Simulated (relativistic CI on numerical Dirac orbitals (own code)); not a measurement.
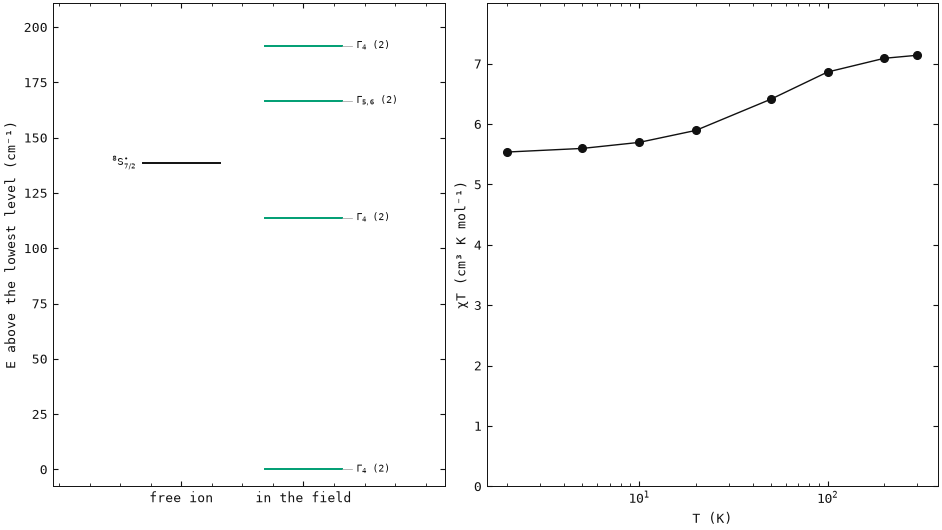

Cm³⁺ (5f⁷) in a field of D3d symmetry with B20 = 4,830, B40 = −2,460, B43 = 3,500, B60 = 680, B63 = −480, B66 = −160 cm⁻¹ (Wybourne parameters). Labels give the double-group representation and, in brackets, the degeneracy; the lowest 4 of 1716 levels are drawn. Computed by Dirac CI, KLI exchange-only orbitals, Breit term, model QED, valence Slater integrals scaled by 0.7 (radial Dirac CI code). One open-shell configuration in a parametric field without covalency; powder susceptibility by Van Vleck's formula.

### What are the ground level, its g values and the first gap?

The free ion's lowest level is ⁸S°₇/₂. The ground level is Γ₄, a Kramers doublet, with total spin S = 3.21 and J = 3.50 (from expectation values); its principal g values, for an effective spin of 1/2, are 0.12, 0.12 and 13.26. The next level lies at 114 cm⁻¹ (Γ₄). The field lowers the ground state by 139 cm⁻¹ against the free ion. χT is 5.54 cm³ K mol⁻¹ at 2 K, 6.41 at 50 K and 7.14 at 300 K, an effective moment of 7.56 μB at room temperature.
